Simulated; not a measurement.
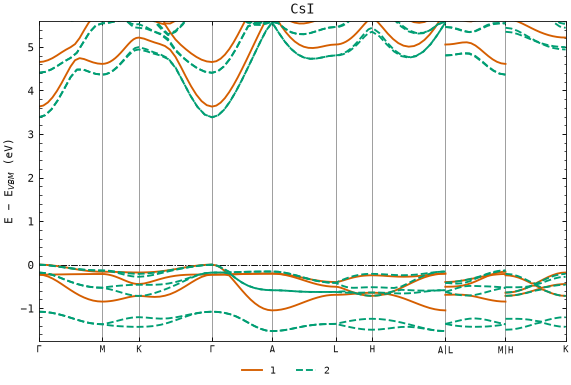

Band structures of CsI, space group P-6m2 (No. 187), 2 atoms in the cell, by two methods on the same cell. Each is counted from its own valence-band top.

Which curve is which? The methods: PBE+SOC, PBE.

Answer. 1 is PBE; 2 is PBE+SOC. PBE gives a gap of 3.63 eV along the path and PBE+SOC gives a gap of 3.38 eV along the path. Spin-orbit coupling splits levels that are degenerate without it.

Settings. PBE: DFT PBE, scalar-relativistic, plane waves, PAW, no spin polarisation, 6×6×6 k mesh, 420 eV cutoff, Gaussian smearing of 0.02 eV. PBE+SOC: DFT PBE, spin-orbit coupling, plane waves, PAW, 6×6×6 k mesh, 420 eV cutoff.

The structure is an invented one, so it need not be a known or stable phase.

Of two timed runs behind this (inputs of 2 atoms), the shorter took 29 s of wall time and the longer 54 s, on one thread of AMD EPYC 7R13 (Zen 3). The hosts were shared, and the program was a development build.
